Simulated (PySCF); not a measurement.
**Geometry relaxation, with input and output: CF$_{3}$ (charge +1)**

CF$_{3}$, charge +1, computed with PBE0/def2-TZVP, RKS, dispersion D4 (PySCF 2.14.0).

The atoms were displaced at random from an optimised geometry.

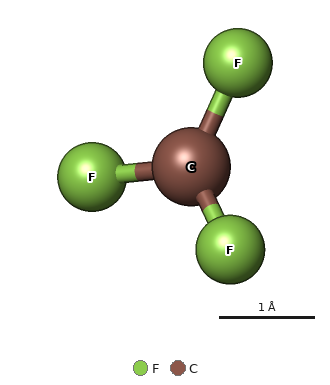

Fig. 1: The starting structure (ball-and-stick view, seen at a tilt). Bond lengths as drawn: C–F 1.16 to 1.23 Å.

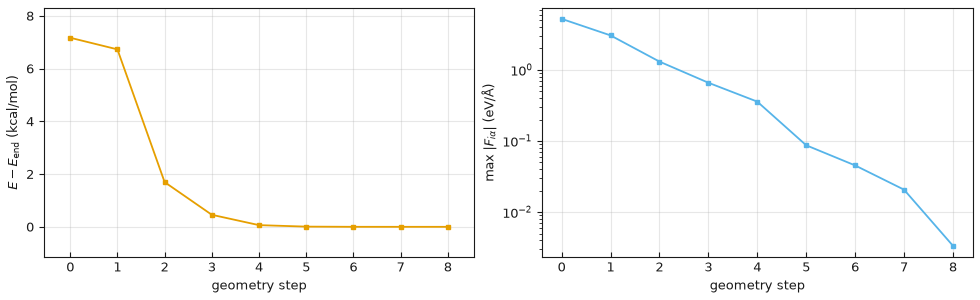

Fig. 2: Progress of the relaxation, step by step (steps are counted from 0).

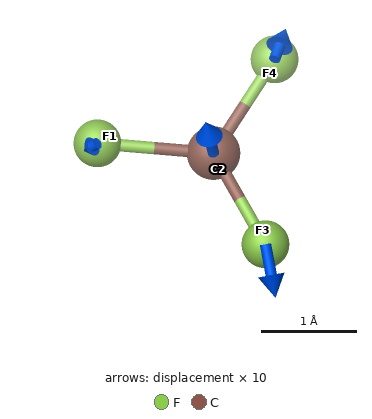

Fig. 3: The starting structure with the displacements as blue arrows, magnified 10 times (ball-and-stick view, seen at a tilt). The two geometries are laid on each other by the best rigid fit. After 8 geometry steps the energy has fallen by 7.17 kcal/mol. The largest force component goes from 5.2 to 0.0034 eV/Å. The atom that moves furthest after the best rigid fit is F3 (0.057 Å). By element the largest moves are F 0.057 Å, C 0.053 Å. Distances before and after: C2–F3 1.157 → 1.230 Å, C2–F4 1.203 → 1.230 Å. (Atoms are counted from 1 in the order of the input.)

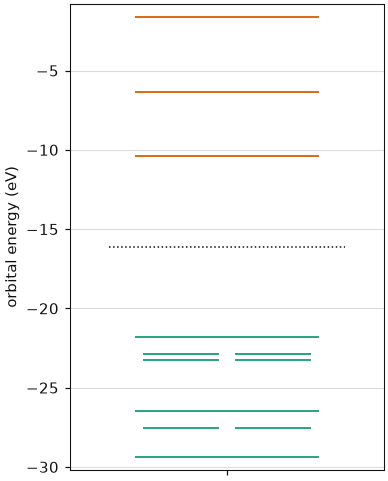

Fig. 4: Orbital energies near the frontier; the dotted line parts filled from empty levels, and levels within 0.02 eV of each other stand side by side. Highest filled −21.82 eV, lowest empty −10.38 eV, 11.44 eV apart.

The input that produced these results follows, with the program's output.

The input (job.py)
```python
from pyscf import gto, dft
from pyscf.geomopt.geometric_solver import kernel as optimise

molecule = gto.M(
    atom='mol.xyz',
    verbose=3,
    basis='def2-tzvp',
    max_memory=1860,
    charge=1,
)

mf = dft.RKS(molecule, xc='pbe0')
mf = mf.density_fit(auxbasis='def2-universal-jkfit')
mf.grids.level = 4
mf.max_cycle = 100
mf.conv_tol = 1e-09
mf.disp = 'd4'
converged, mol_eq = optimise(mf, maxsteps=100)
print('converged:', converged)
print(mol_eq.tostring())

mf.reset(mol_eq)
molecule = mol_eq
mf.kernel()
e_tot = mf.e_tot
print('E(%s) = %.9f' % ('PBE0', e_tot))
```

File mol.xyz
```
4

F      0.680409    -0.110233     1.025995
C     -0.052017     0.004506     0.046499
F     -0.587947    -0.908817    -0.419581
F     -0.053910     1.053089    -0.544139
```

Command:
```bash
OMP_NUM_THREADS=1 python job.py
```

What the program printed
```
#|     Arguments passed to driver run_optimizer():      |#
customengine              <pyscf.geomopt.geometric_solver.PySCFEngine object>
maxiter                   100
----------------------------------------------------------
Custom engine selected.
Bonds will be generated from interatomic distances less than 1.20 times sum of covalent radii
12 internal coordinates being used (instead of 12 Cartesians)
Internal coordinate system (atoms numbered from 1):
Distance 1-2
Distance 2-3
Distance 2-4
Angle 1-2-4
Angle 3-2-4
Out-of-Plane 2-1-3-4
Translation-X 1-4
Translation-Y 1-4
Translation-Z 1-4
Rotation-A 1-4
Rotation-B 1-4
Rotation-C 1-4
<class 'geometric.internal.Distance'> : 3
<class 'geometric.internal.Angle'> : 2
<class 'geometric.internal.OutOfPlane'> : 1
<class 'geometric.internal.TranslationX'> : 1
<class 'geometric.internal.TranslationY'> : 1
<class 'geometric.internal.TranslationZ'> : 1
<class 'geometric.internal.RotationA'> : 1
<class 'geometric.internal.RotationB'> : 1
<class 'geometric.internal.RotationC'> : 1
> ===== Optimization Info: ====
> Job type: Energy minimization
> Maximum number of optimization cycles: 100
> Initial / maximum trust radius (Angstrom): 0.100 / 0.300
> Convergence Criteria:
> Will converge when all 5 criteria are reached:
>  |Delta-E| < 1.00e-06
>  RMS-Grad  < 3.00e-04
>  Max-Grad  < 4.50e-04
>  RMS-Disp  < 1.20e-03
>  Max-Disp  < 1.80e-03
> === End Optimization Info ===

Geometry optimization cycle 1
Cartesian coordinates (Angstrom)
 Atom        New coordinates             dX        dY        dZ
   F   0.680409  -0.110233   1.025995    0.000000  0.000000  0.000000
   C  -0.052017   0.004506   0.046499    0.000000  0.000000  0.000000
   F  -0.587947  -0.908817  -0.419581    0.000000  0.000000  0.000000
   F  -0.053910   1.053089  -0.544139    0.000000  0.000000  0.000000

WARN: Mole.unit (angstrom) is changed to Bohr

converged SCF energy = -337.052256657096
--------------- DFRKS_Scanner gradients ---------------
         x                y                z
0 F     0.0003006763     0.0025890412    -0.0192524777
1 C    -0.0732712120    -0.0530012631    -0.0362558506
2 F     0.0656483735     0.1013940600     0.0382415717
3 F     0.0073026488    -0.0509903631     0.0172632380
----------------------------------------------
cycle 1: E = -337.052256657  dE = -337.052  norm(grad) = 0.169923
Step    0 : Gradient = 8.496e-02/1.267e-01 (rms/max) Energy = -337.0522566571
Hessian Eigenvalues: 4.50000e-02 5.00000e-02 5.00000e-02 ... 9.17462e-01 1.03090e+00 1.29788e+00

Geometry optimization cycle 2
Cartesian coordinates (Angstrom)
 Atom        New coordinates             dX        dY        dZ
   F   0.630117  -0.124302   1.049341   -0.050292 -0.014069  0.023346
   C   0.070278  -0.008937  -0.047156    0.122295 -0.013443 -0.093655
   F  -0.626391  -0.939707  -0.366090   -0.038444 -0.030890  0.053491
   F  -0.087124   1.111643  -0.527258   -0.033214  0.058554  0.016881
converged SCF energy = -337.052958734436
--------------- DFRKS_Scanner gradients ---------------
         x                y                z
0 F    -0.0249057504    -0.0046593875     0.0068940970
1 C     0.0280888042    -0.0287427004    -0.0593436186
2 F     0.0116449397     0.0310032147     0.0361414162
3 F    -0.0148169048     0.0024102108     0.0163116413
----------------------------------------------
cycle 2: E = -337.052958734  dE = -0.000702077  norm(grad) = 0.093385
Step    1 : Displace = 9.655e-02/1.546e-01 (rms/max) Trust = 1.000e-01 (=) Grad = 4.669e-02/7.167e-02 (rms/max) E (change) = -337.0529587344 (-7.021e-04) Quality = 0.040
Hessian Eigenvalues: 5.00000e-02 5.00000e-02 5.00000e-02 ... 6.80336e-01 9.22847e-01 1.08513e+00

Geometry optimization cycle 3
Cartesian coordinates (Angstrom)
 Atom        New coordinates             dX        dY        dZ
   F   0.669638  -0.088714   1.059726    0.039521  0.035589  0.010386
   C   0.032759  -0.018405  -0.001235   -0.037519 -0.009467  0.045921
   F  -0.646167  -0.951084  -0.421707   -0.019776 -0.011377 -0.055617
   F  -0.069356   1.096881  -0.527953    0.017767 -0.014761 -0.000695
converged SCF energy = -337.060980749986
--------------- DFRKS_Scanner gradients ---------------
         x                y                z
0 F    -0.0000471184     0.0112950840     0.0146153095
1 C     0.0172382804    -0.0254243327    -0.0222152166
2 F    -0.0108150213     0.0047759315     0.0011835014
3 F    -0.0063768552     0.0093420550     0.0064291822
----------------------------------------------
cycle 3: E = -337.06098075  dE = -0.00802202  norm(grad) = 0.0457024
Step    2 : Displace = 5.167e-02/6.000e-02 (rms/max) Trust = 4.828e-02 (-) Grad = 2.285e-02/3.791e-02 (rms/max) E (change) = -337.0609807500 (-8.022e-03) Quality = 0.618
Hessian Eigenvalues: 5.00000e-02 5.00000e-02 5.00000e-02 ... 8.96344e-01 1.07465e+00 1.18133e+00

Geometry optimization cycle 4
Cartesian coordinates (Angstrom)
 Atom        New coordinates             dX        dY        dZ
   F   0.665052  -0.129815   1.043347   -0.004586 -0.041101 -0.016379
   C  -0.002644   0.018919   0.017078   -0.035403  0.037324  0.018313
   F  -0.613142  -0.965300  -0.399388    0.033025 -0.014216  0.022319
   F  -0.062353   1.115044  -0.552362    0.007003  0.018163 -0.024409
converged SCF energy = -337.062955705393
--------------- DFRKS_Scanner gradients ---------------
         x                y                z
0 F    -0.0017288057    -0.0088761705     0.0029570565
1 C    -0.0007920366     0.0022069998    -0.0064213304
2 F     0.0028735440    -0.0061520506     0.0082636596
3 F    -0.0003321902     0.0128215095    -0.0048007252
----------------------------------------------
cycle 4: E = -337.062955705  dE = -0.00197496  norm(grad) = 0.0209569
Step    3 : Displace = 4.393e-02/5.458e-02 (rms/max) Trust = 4.828e-02 (=) Grad = 1.048e-02/1.369e-02 (rms/max) E (change) = -337.0629557054 (-1.975e-03) Quality = 0.517
Hessian Eigenvalues: 5.00000e-02 5.00000e-02 5.00000e-02 ... 8.79658e-01 1.07199e+00 1.31851e+00

Geometry optimization cycle 5
Cartesian coordinates (Angstrom)
 Atom        New coordinates             dX        dY        dZ
   F   0.670553  -0.114063   1.047077    0.005501  0.015752  0.003730
   C   0.002497   0.008452   0.022915    0.005141 -0.010466  0.005837
   F  -0.621127  -0.949375  -0.415192   -0.007985  0.015925 -0.015804
   F  -0.065585   1.094066  -0.546275   -0.003232 -0.020978  0.006087
converged SCF energy = -337.063581077882
--------------- DFRKS_Scanner gradients ---------------
         x                y                z
0 F    -0.0025227303    -0.0006611584    -0.0005786322
1 C     0.0013186502    -0.0033023932    -0.0047633626
2 F     0.0030491406     0.0069542833     0.0038566527
3 F    -0.0018152972    -0.0029916067     0.0014848320
----------------------------------------------
cycle 5: E = -337.063581078  dE = -0.000625372  norm(grad) = 0.0113778
Step    4 : Displace = 1.947e-02/2.337e-02 (rms/max) Trust = 4.828e-02 (=) Grad = 5.689e-03/8.517e-03 (rms/max) E (change) = -337.0635810779 (-6.254e-04) Quality = 0.879
Hessian Eigenvalues: 4.99991e-02 5.00000e-02 5.00000e-02 ... 8.27368e-01 1.06416e+00 1.09396e+00

Geometry optimization cycle 6
Cartesian coordinates (Angstrom)
 Atom        New coordinates             dX        dY        dZ
   F   0.671914  -0.112057   1.046669    0.001361  0.002005 -0.000408
   C  -0.000817   0.009161   0.024642   -0.003314  0.000709  0.001727
   F  -0.623058  -0.954627  -0.417221   -0.001931 -0.005252 -0.002029
   F  -0.062883   1.096698  -0.545561    0.002702  0.002632  0.000714
converged SCF energy = -337.06367115027
--------------- DFRKS_Scanner gradients ---------------
         x                y                z
0 F    -0.0008758147    -0.0000304124     0.0001714350
1 C     0.0016931176    -0.0004792848    -0.0016514472
2 F    -0.0002380636     0.0003652109     0.0009038316
3 F    -0.0005504670     0.0001444613     0.0005738250
----------------------------------------------
cycle 6: E = -337.06367115  dE = -9.00724e-05  norm(grad) = 0.00287769
Step    5 : Displace = 4.192e-03/5.892e-03 (rms/max) Trust = 6.827e-02 (+) Grad = 1.439e-03/2.413e-03 (rms/max) E (change) = -337.0636711503 (-9.007e-05) Quality = 1.169
Hessian Eigenvalues: 4.99831e-02 5.00000e-02 5.00000e-02 ... 8.27259e-01 1.03762e+00 1.07284e+00

Geometry optimization cycle 7
Cartesian coordinates (Angstrom)
 Atom        New coordinates             dX        dY        dZ
   F   0.672474  -0.112240   1.046265    0.000560 -0.000183 -0.000404
   C  -0.003924   0.010311   0.027010   -0.003106  0.001150  0.002368
   F  -0.622731  -0.954954  -0.418242    0.000327 -0.000327 -0.001021
   F  -0.062309   1.096095  -0.546386    0.000574 -0.000603 -0.000825
converged SCF energy = -337.063682804694
--------------- DFRKS_Scanner gradients ---------------
         x                y                z
0 F    -0.0003024839    -0.0002000774    -0.0003192458
1 C     0.0004017989     0.0008820079     0.0000467924
2 F    -0.0000618936    -0.0003324132     0.0000887798
3 F    -0.0000092899    -0.0003480638     0.0001802608
----------------------------------------------
cycle 7: E = -337.063682805  dE = -1.16544e-05  norm(grad) = 0.00120456
Step    6 : Displace = 2.178e-03/3.746e-03 (rms/max) Trust = 9.655e-02 (+) Grad = 6.023e-04/9.703e-04 (rms/max) E (change) = -337.0636828047 (-1.165e-05) Quality = 1.002
Hessian Eigenvalues: 4.98593e-02 5.00000e-02 5.00000e-02 ... 8.26375e-01 9.85919e-01 1.07363e+00

Geometry optimization cycle 8
Cartesian coordinates (Angstrom)
 Atom        New coordinates             dX        dY        dZ
   F   0.672375  -0.111826   1.046594   -0.000099  0.000414  0.000329
   C  -0.004300   0.009924   0.027174   -0.000377 -0.000387  0.000164
   F  -0.623333  -0.954837  -0.418616   -0.000602  0.000117 -0.000374
   F  -0.062523   1.095898  -0.546358   -0.000214 -0.000197  0.000028
converged SCF energy = -337.063683473123
--------------- DFRKS_Scanner gradients ---------------
         x                y                z
0 F    -0.0000515462    -0.0000209924    -0.0000499587
1 C     0.0002321259     0.0004023194     0.0000435153
2 F    -0.0001380608    -0.0002140266    -0.0000806249
3 F    -0.0000143207    -0.0001658715     0.0000834770
----------------------------------------------
cycle 8: E = -337.063683473  dE = -6.6843e-07  norm(grad) = 0.000573834
Step    7 : Displace = 4.355e-04/5.598e-04 (rms/max) Trust = 1.365e-01 (+) Grad = 2.869e-04/4.665e-04 (rms/max) E (change) = -337.0636834731 (-6.684e-07) Quality = 1.175
Hessian Eigenvalues: 4.78176e-02 4.99996e-02 5.00000e-02 ... 8.22719e-01 8.34391e-01 1.14772e+00

Geometry optimization cycle 9
Cartesian coordinates (Angstrom)
 Atom        New coordinates             dX        dY        dZ
   F   0.671918  -0.111743   1.046729   -0.000457  0.000082  0.000135
   C  -0.004845   0.009768   0.027253   -0.000545 -0.000156  0.000079
   F  -0.623757  -0.954790  -0.418580   -0.000424  0.000047  0.000037
   F  -0.062802   1.095842  -0.546395   -0.000279 -0.000056 -0.000037
converged SCF energy = -337.063683580284
--------------- DFRKS_Scanner gradients ---------------
         x                y                z
0 F     0.0000181707     0.0000132341     0.0000062222
1 C     0.0000316312     0.0000654851    -0.0000068907
2 F    -0.0000249880    -0.0000288126    -0.0000309258
3 F     0.0000034136    -0.0000485031     0.0000279418
----------------------------------------------
cycle 9: E = -337.06368358  dE = -1.0716e-07  norm(grad) = 0.00010694
Step    8 : Displace = 1.103e-04/1.814e-04 (rms/max) Trust = 1.931e-01 (+) Grad = 5.347e-05/7.305e-05 (rms/max) E (change) = -337.0636835803 (-1.072e-07) Quality = 0.989
Hessian Eigenvalues: 4.78176e-02 4.99996e-02 5.00000e-02 ... 8.22719e-01 8.34391e-01 1.14772e+00
Converged! =D

converged: True
F           0.67191812       -0.11174337        1.04672924
C          -0.00484515        0.00976837        0.02725278
F          -0.62375711       -0.95479011       -0.41857983
F          -0.06280188        1.09584166       -0.54639495
converged SCF energy = -337.063683580306
E(PBE0) = -337.063683580
```

Trajectory as extended XYZ (Å, eV, eV/Å), 9 frames, from step=0 to step=8
```
4
Properties=species:S:1:pos:R:3:forces:R:3 step=0 energy=-9171.65914
F     0.6804   -0.1102    1.0260   -0.0155  -0.1331   0.9900
C    -0.0520    0.0045    0.0465    3.7678   2.7254   1.8644
F    -0.5879   -0.9088   -0.4196   -3.3758  -5.2139  -1.9665
F    -0.0539    1.0531   -0.5441   -0.3755   2.6220  -0.8877
4
Properties=species:S:1:pos:R:3:forces:R:3 step=1 energy=-9171.67825
F     0.6301   -0.1243    1.0493    1.2807   0.2396  -0.3545
C     0.0703   -0.0089   -0.0472   -1.4444   1.4780   3.0516
F    -0.6264   -0.9397   -0.3661   -0.5988  -1.5942  -1.8585
F    -0.0871    1.1116   -0.5273    0.7619  -0.1239  -0.8388
4
Properties=species:S:1:pos:R:3:forces:R:3 step=2 energy=-9171.89654
F     0.6696   -0.0887    1.0597    0.0024  -0.5808  -0.7515
C     0.0328   -0.0184   -0.0012   -0.8864   1.3074   1.1424
F    -0.6462   -0.9511   -0.4217    0.5561  -0.2456  -0.0609
F    -0.0694    1.0969   -0.5280    0.3279  -0.4804  -0.3306
4
Properties=species:S:1:pos:R:3:forces:R:3 step=3 energy=-9171.95028
F     0.6651   -0.1298    1.0433    0.0889   0.4564  -0.1521
C    -0.0026    0.0189    0.0171    0.0407  -0.1135   0.3302
F    -0.6131   -0.9653   -0.3994   -0.1478   0.3164  -0.4249
F    -0.0624    1.1150   -0.5524    0.0171  -0.6593   0.2469
4
Properties=species:S:1:pos:R:3:forces:R:3 step=4 energy=-9171.96729
F     0.6706   -0.1141    1.0471    0.1297   0.0340   0.0298
C     0.0025    0.0085    0.0229   -0.0678   0.1698   0.2449
F    -0.6211   -0.9494   -0.4152   -0.1568  -0.3576  -0.1983
F    -0.0656    1.0941   -0.5463    0.0933   0.1538  -0.0764
4
Properties=species:S:1:pos:R:3:forces:R:3 step=5 energy=-9171.96975
F     0.6719   -0.1121    1.0467    0.0450   0.0016  -0.0088
C    -0.0008    0.0092    0.0246   -0.0871   0.0246   0.0849
F    -0.6231   -0.9546   -0.4172    0.0122  -0.0188  -0.0465
F    -0.0629    1.0967   -0.5456    0.0283  -0.0074  -0.0295
4
Properties=species:S:1:pos:R:3:forces:R:3 step=6 energy=-9171.97006
F     0.6725   -0.1122    1.0463    0.0156   0.0103   0.0164
C    -0.0039    0.0103    0.0270   -0.0207  -0.0454  -0.0024
F    -0.6227   -0.9550   -0.4182    0.0032   0.0171  -0.0046
F    -0.0623    1.0961   -0.5464    0.0005   0.0179  -0.0093
4
Properties=species:S:1:pos:R:3:forces:R:3 step=7 energy=-9171.97008
F     0.6724   -0.1118    1.0466    0.0027   0.0011   0.0026
C    -0.0043    0.0099    0.0272   -0.0119  -0.0207  -0.0022
F    -0.6233   -0.9548   -0.4186    0.0071   0.0110   0.0041
F    -0.0625    1.0959   -0.5464    0.0007   0.0085  -0.0043
4
Properties=species:S:1:pos:R:3:forces:R:3 step=8 energy=-9171.97008
F     0.6719   -0.1117    1.0467   -0.0009  -0.0007  -0.0003
C    -0.0048    0.0098    0.0273   -0.0016  -0.0034   0.0004
F    -0.6238   -0.9548   -0.4186    0.0013   0.0015   0.0016
F    -0.0628    1.0958   -0.5464   -0.0002   0.0025  -0.0014
```

Results in brief

- outcome: converged
- total energy: −337.063684 hartree
- dispersion energy: −0.000904 hartree
- basis functions: 124
- HOMO: −21.82 eV
- LUMO: −10.38 eV
- hardware: 1 thread of Arm Neoverse V1, 24 GiB of memory available, shared host
- wall time: 2.6 min
- peak memory: 1.1 GiB

Further notes kept with the run: dipole of an ion depends on the origin.
